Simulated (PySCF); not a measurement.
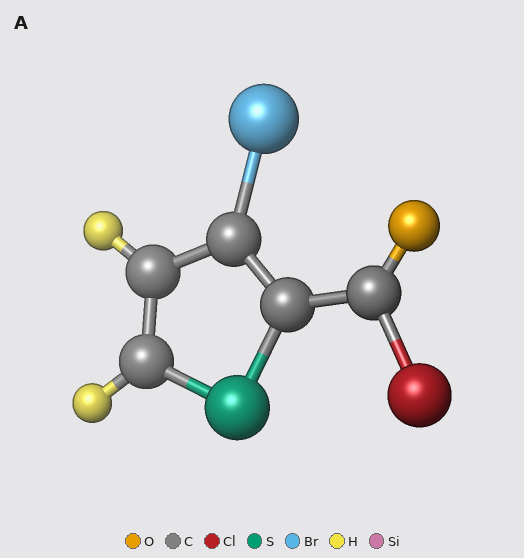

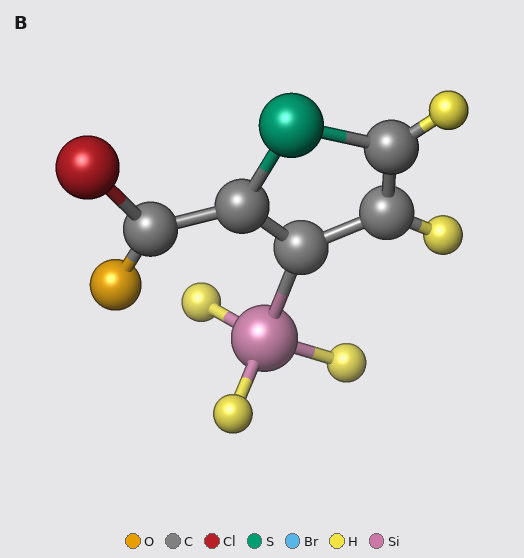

Two related species, optimised with GFN2-xTB; properties computed with PySCF 2.14.0. Both: charge 0, singlet.

What are A and B?

A is C5H2BrClOS (O=C(Cl)c1sccc1Br), B is C5H5ClOSSi (O=C(Cl)c1sccc1[SiH3]).

Compare them. With CAM-B3LYP/def2-SVPD: dipole moment (D), HOMO–LUMO gap (eV), HOMO energy (Kohn–Sham orbital) (eV), lowest vertical singlet excitation (eV), mean static polarisability (bohr³). With GFN2-xTB: mean S–C length (Å).

```
                               quantity      A      B
                      dipole moment (D)   4.37   3.63
                     HOMO–LUMO gap (eV)   7.26   7.46
   HOMO energy (Kohn–Sham orbital) (eV)  −8.83  −8.99
lowest vertical singlet excitation (eV)   4.42   4.67
     mean static polarisability (bohr³)  114.9  119.8
                    mean S–C length (Å)  1.720  1.722
```

Each is one conformer, and no frequency run is at hand to confirm it as a minimum.

The geometry is semi-empirical. Around Br, Si such bond lengths and angles can be off by a tenth of an ångström or more and by several degrees, and values that hang on the shape move with them.

Of two timed runs behind this (TDDFT CAM-B3LYP/def2-SVPD; inputs of 11 to 14 atoms), the shorter took 2.8 min of wall time and the longer 2.9 min, on one thread (processor not recorded).
